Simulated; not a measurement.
## Electronic structure of C2H7ClOSi in real space

Input

```
crystal:
  periodic: [false, false, false]
  atoms:
    - {symbol: C, position_ang: [-2.240563, 1.328755, -0.886464]}
    - {symbol: C, position_ang: [0.795195, -0.512308, 1.403186]}
    - {symbol: Cl, position_ang: [1.310426, 0.918538, -1.456385]}
    - {symbol: O, position_ang: [-1.349696, 0.793907, 0.069809]}
    - {symbol: Si, position_ang: [-0.015599, -0.140538, -0.229011]}
    - {symbol: H, position_ang: [-2.742507, 0.534056, -1.469308]}
    - {symbol: H, position_ang: [-1.720688, 2.000711, -1.592174]}
    - {symbol: H, position_ang: [-3.013496, 1.908447, -0.358706]}
    - {symbol: H, position_ang: [-0.391722, -1.362075, -0.992905]}
    - {symbol: H, position_ang: [1.703867, -1.117467, 1.258234]}
    - {symbol: H, position_ang: [0.103443, -1.070524, 2.054692]}
    - {symbol: H, position_ang: [1.076542, 0.421657, 1.914052]}
basis:
  gaussian:
    orbitals: def2-SVPD
hamiltonian:
  xc: {name: PBE0}
output:
  forces: true
  orbitals: {seedname: orbitals}
```

Launched as:

```sh
dft run input.yaml --threads 2 --pin off --max-ram 4350MiB --events-out events.jsonl --progress --plain --runs-dir runs
```

Geometry: B3LYP/def2-SVP.

Theory: isolated molecule in a Gaussian basis; Kohn-Sham density functional theory, functional PBE0.

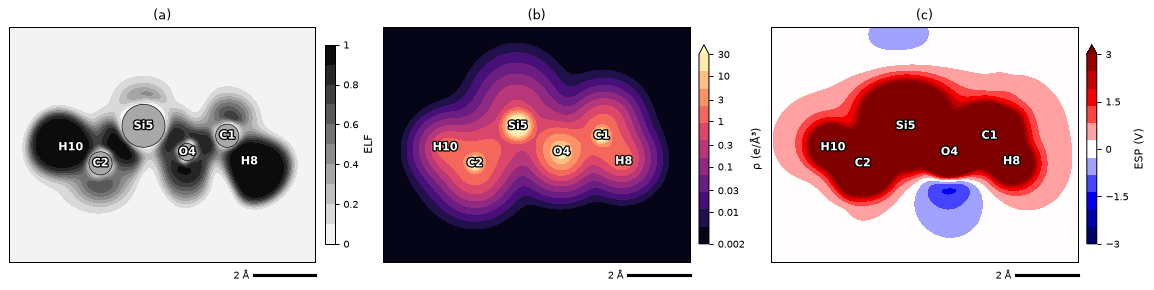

Figure 1. (a) ELF; (b) electron density; (c) molecular electrostatic potential on the plane of atoms O4, C1 and H8. Grey discs cover the atomic cores in the ELF map.

Q: Interpret the plot.

A: The section cuts through C, O, Si and H sites.
C–O (1.41 Å): the density is about 2 e/Å³ at the midpoint, with its minimum of 1.7 e/Å³ about 0.5 Å from C; the ELF peaks at about 0.90 between the atoms: a shared but strongly polarised pair.
Si–O (1.66 Å): the density is about 1.1 e/Å³ at the midpoint; the ELF peaks at about 0.85 between the atoms; a polar covalent bond.
C–Si (1.86 Å): ρ is about 1 e/Å³ halfway; the ELF peaks at about 0.95 between the atoms: localised, covalent bonding.
C–H (1.10 Å): the density is about 2 e/Å³ at the midpoint; the ELF climbs to about 1 towards the hydrogen, as it does in any bond to H: a covalent bond by its length.
The ELF also peaks beside O4, away from the bonds: lone-pair regions.
In this plane, outside the dense part of the molecule, the potential is most negative (−1.4 V) near O4.

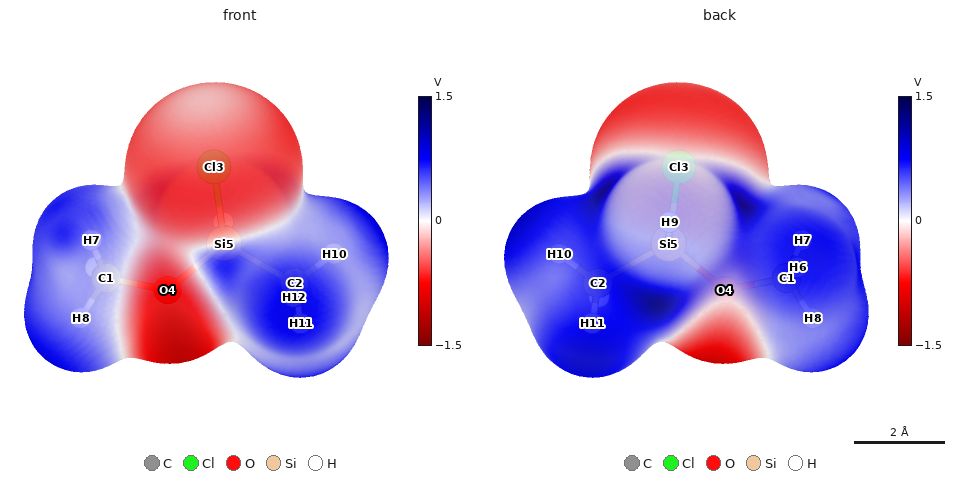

Figure 2. The electrostatic potential painted on the density surface at 0.002 e/bohr³, seen from the front and from behind; red is negative and blue positive.

Q: Where is the surface potential most negative and most positive?

A: The most negative region (about −1.1 V) lies over O4, the most positive (about +1.1 V) over Si5. O4 is a likely acceptor of a hydrogen bond.

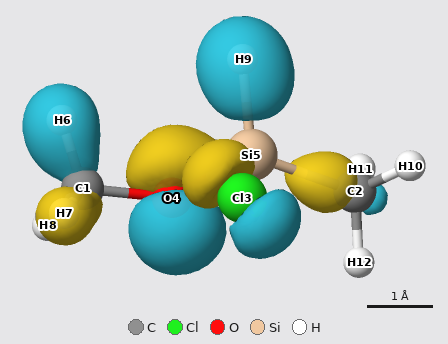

Figure 3. The HOMO at ±0.15 Å⁻³ᐟ² (yellow and cyan are the two phases), seen from one side.

Q: What is the character of this orbital?

A: By Hirshfeld shares it lies mainly on O4 (about 40 %), Cl3 (about 10 %), Si5 (about 10 %), H9 (about 10 %), C1 (about 10 %) and H6 (about 5 %). Its energy is −8.46 eV.

Time and hardware: the run behind this (12 atoms in its input) took 5.7 s on 2 threads of Intel Xeon at 2.7 GHz. The host was shared with other jobs. The program was a development build.
